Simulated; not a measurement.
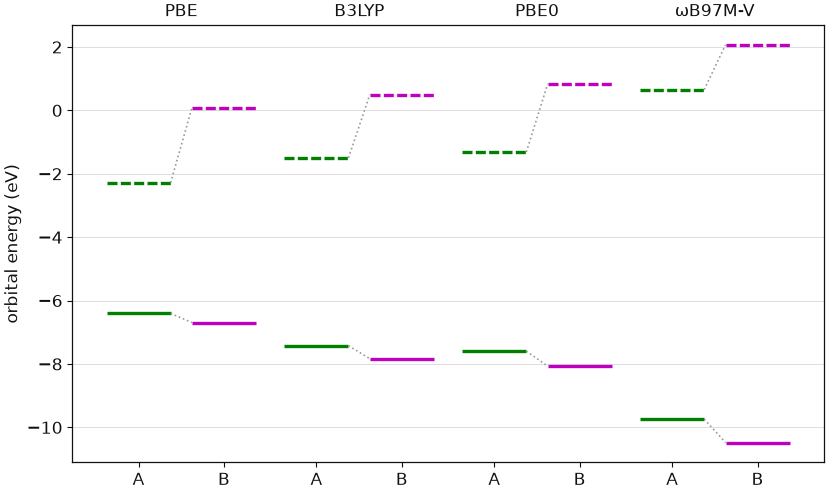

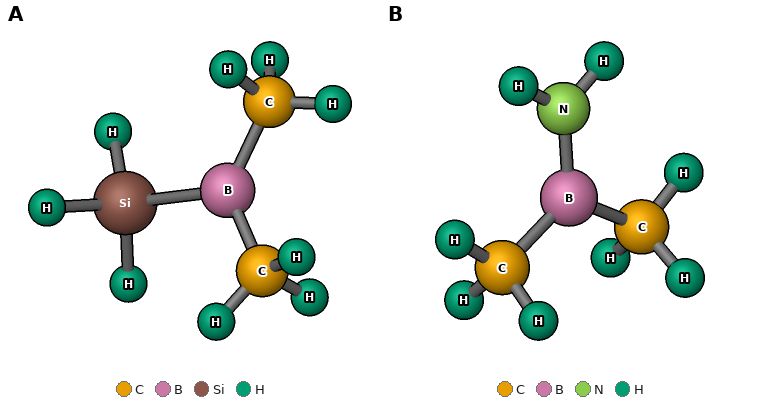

One change: A, C₂H₉BSi (SMILES CB(C)[SiH3]), becomes B, C₂H₈BN (SMILES CB(C)N). SiH₃ on B is replaced by NH₂. HOMO (solid) and LUMO (dashed) computed in def2-TZVPP at PBE0-D4/def2-TZVP geometries, both minima by their frequencies, gas phase. Empty levels above zero depend strongly on the basis.

What does the change do to HOMO and LUMO?

Answer. PBE: the HOMO falls by 0.29 eV, the LUMO rises by 2.37 eV, and the separation goes from 4.12 to 6.78 eV. B3LYP: the HOMO falls by 0.41 eV, the LUMO rises by 1.99 eV, and the separation goes from 5.93 to 8.33 eV. PBE0: the HOMO falls by 0.48 eV, the LUMO rises by 2.15 eV, and the separation goes from 6.28 to 8.91 eV. ωB97M-V: the HOMO falls by 0.74 eV, the LUMO rises by 1.41 eV, and the separation goes from 10.39 to 12.55 eV.

Do the functionals agree on the effect?

Answer. They agree on the direction for both levels; the HOMO shift lies between −0.74 and −0.29 eV and the LUMO shift between 1.41 and 2.37 eV, while the separations themselves differ by up to 6.3 eV between functionals.
